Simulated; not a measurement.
# F₆GaP (SMILES F[P+](F)(F)[Ga-]([F])([F])[F]): what the fields show

Input file:

```
crystal:
  periodic: [false, false, false]
  atoms:
    - {symbol: F, position_ang: [0.898643, -1.521010, 1.407162]}
    - {symbol: P, position_ang: [0.795449, -0.747430, 0.079409]}
    - {symbol: F, position_ang: [0.770730, -1.907137, -0.933764]}
    - {symbol: F, position_ang: [2.243638, -0.248680, -0.082010]}
    - {symbol: Ga, position_ang: [-1.064988, 1.000746, -0.106573]}
    - {symbol: F, position_ang: [-0.531986, 2.009213, 1.213941]}
    - {symbol: F, position_ang: [-0.711737, 1.505194, -1.739219]}
    - {symbol: F, position_ang: [-2.399739, -0.090897, 0.161053]}
basis:
  gaussian: {orbitals: def2-TZVPP}
hamiltonian: {xc: pbe0, dispersion: d4}
output: {orbitals: {seedname: orbitals}}
```

Launched as:

```sh
dft run in.yaml --threads 4 --pin off --events-out ev --progress --plain --max-ram 11315MiB
```

Geometry: PBE0-D4/def2-TZVP.

Computed with RKS PBE0-D4/def2-TZVPP.

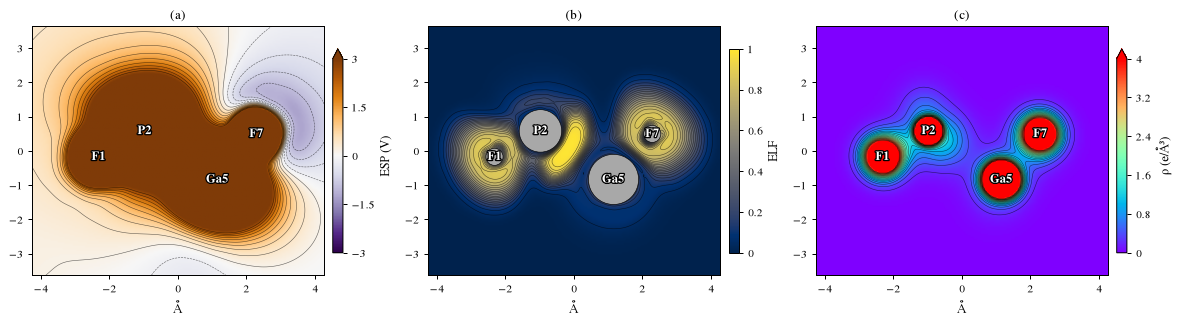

Figure 1. (a) electrostatic potential; (b) electron localisation function; (c) total electron density on the plane of atoms F1, P2 and Ga5. Grey discs cover the atomic cores in the ELF map.

### Interpret the plot.

The section cuts through F, P and Ga sites.
P–F (1.54 Å): the density is about 1.6 e/Å³ at the midpoint; the ELF peaks at about 0.80 in the valence shell of F, 0.6 Å from its nucleus, and is about 0.65 at the midpoint.
Ga–F (1.74 Å): ρ at the midpoint is about 0.9 e/Å³; the ELF peaks at about 0.85 in the valence shell of F, 0.5 Å from its nucleus, and is about 0.15 at the midpoint.
Ga–P (2.56 Å): ρ at the midpoint is about 0.41 e/Å³, with its minimum of 0.35 e/Å³ about 1.1 Å from Ga; the ELF peaks at about 1 in the valence shell of P, 1.0 Å from its nucleus, and is about 0.85 at the midpoint.
The ELF also peaks beside F1 and F7, away from the bonds: lone-pair regions.
In this plane, outside the dense part of the molecule, the potential is most negative (−1.3 V) near F7.

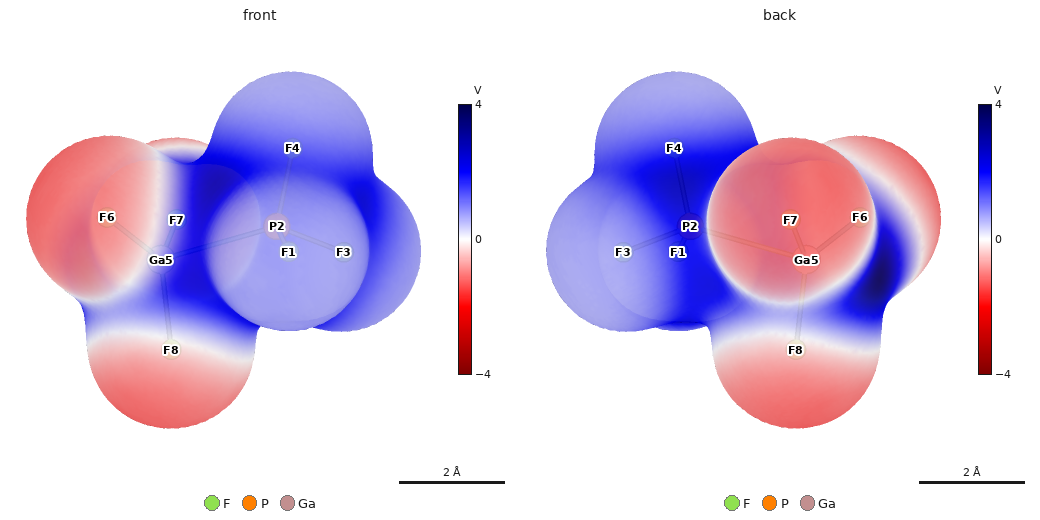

Figure 2. The electrostatic potential painted on the density surface at 0.002 e/bohr³, seen from the front and from behind; the colour scale runs from red (negative) to blue (positive).

### Which sites attract a positive test charge, and which a negative one?

A positive charge is drawn to the negative regions and a negative charge to the positive ones. The most negative region (about −1.2 V, or −28 kcal/mol for a unit charge) lies over F6, F7 and F8, the most positive (about +3.3 V, or +76 kcal/mol for a unit charge) over Ga5.

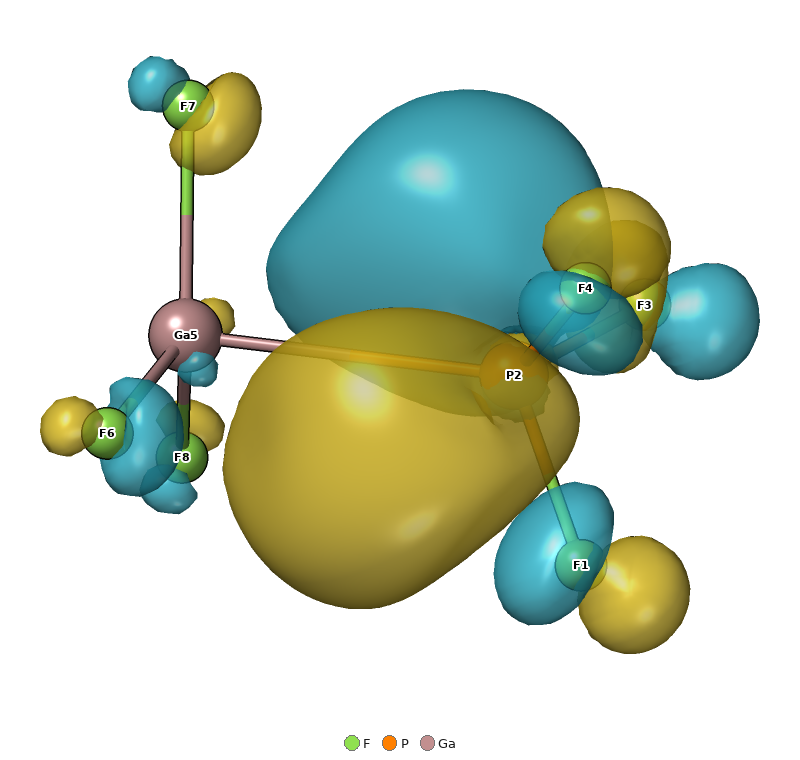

Figure 3. The LUMO at ±0.1 Å⁻³ᐟ² (yellow and cyan are the two phases), seen at a tilt.

### What is the character of this orbital?

It lies mainly on P2 (about 60 %), Ga5 (about 15 %), F1 (about 5 %), F3 (about 5 %) and F4 (about 5 %). It is one of a degenerate set, so its orientation is arbitrary. Its energy is −1.54 eV.

Cost: the PBE0-D4/def2-TZVPP single point behind this (8 atoms in its input) took 4.6 s of wall time on 4 threads of Arm Neoverse V2. The host was shared with other jobs. The program was a development build.
